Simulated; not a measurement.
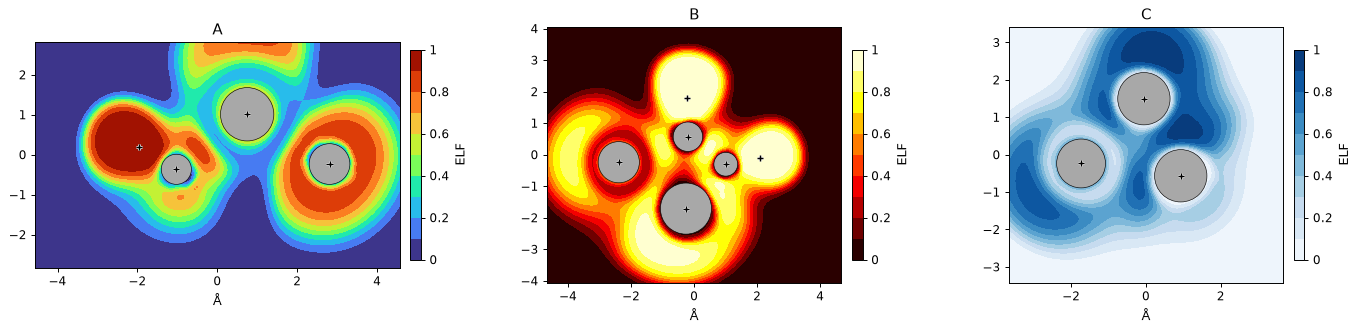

The ELF of 3 systems, each on a plane through atoms (crosses mark nuclei in the plane; grey discs cover the cores).

These are results of an electronic-structure code, isolated molecule in a Gaussian basis; Kohn-Sham density functional theory, functional PBE0, not measurements.

System 1: H₂SbSi₂ (SMILES [Si]1=[Sb][SiH2]1) (doublet), the plane of atoms Sb1, Si2 and Si3. Geometry: r2SCAN-D4/def2-SVP; core potentials replace the inner electrons of Sb.

```yaml
atoms:
  - { symbol: Sb, position_ang: [-0.5488, 0.6029, -3.0308] }
  - { symbol: Si, position_ang: [-1.4318, 1.4662, -0.9580] }
  - { symbol: Si, position_ang: [-0.1385, -0.3755, -0.5639] }
  - { symbol: H, position_ang: [-0.6907, -1.7394, -0.2967] }
  - { symbol: H, position_ang: [1.2671, -0.3135, -0.0570] }
```

System 2: CH₃ClIn (doublet), the plane of atoms C1, In3 and Cl2. Geometry: r2SCAN-D4/def2-SVP; core potentials replace the inner electrons of In.

```xyz
6

C     0.8359    0.1157   -0.8673
Cl   -0.9479   -1.4870    2.1269
In   -0.6355   -1.4670   -0.2613
H     1.8030   -0.2081   -0.4567
H     0.4882    1.0371   -0.3790
H     0.8715    0.2160   -1.9585
```

System 3: CH₂AlBSb (doublet), the molecular plane. Geometry: BLYP-D3(BJ)/def2-SVP; core potentials replace the inner electrons of Sb.

```yaml
atoms:
  - { symbol: C, position_ang: [0.1269, 0.8596, 1.5885] }
  - { symbol: Al, position_ang: [-0.6480, -0.8312, 1.9269] }
  - { symbol: B, position_ang: [-1.2115, 1.3786, 1.9671] }
  - { symbol: Sb, position_ang: [-3.0027, 0.0141, 2.5968] }
  - { symbol: H, position_ang: [-1.5717, 2.5416, 2.0078] }
  - { symbol: H, position_ang: [1.0560, 1.3514, 1.2747] }
```

### Match each panel to its system.

Panel A is system 2, CH₃ClIn: the plane holds C, Cl, In and H. C–In (2.24 Å): the ELF peaks at about 0.85 in the valence shell of C, 0.7 Å from its nucleus, and drops to about 0.20 between the two atoms. Panel B is system 3, CH₂AlBSb: the plane holds C, Al, B, Sb and H. C–B (1.48 Å): the ELF peaks at about 0.95 between the atoms (a covalent bond). Panel C is system 1, H₂SbSi₂: the plane holds Sb and Si. Si–Si (2.28 Å): the ELF peaks at about 0.85 between the atoms: a shared electron pair.

Time and hardware: 3 timed runs behind this (inputs of 5 to 6 atoms) took 26 to 55 s of wall time each, on one thread of AMD EPYC (Zen 3). Launch command: `dft run input.yaml --threads 1 --pin off --max-ram 2610MiB --events-out events.jsonl --progress --plain --runs-dir runs`. The hosts were shared, so the times are rough. The program was a development build.
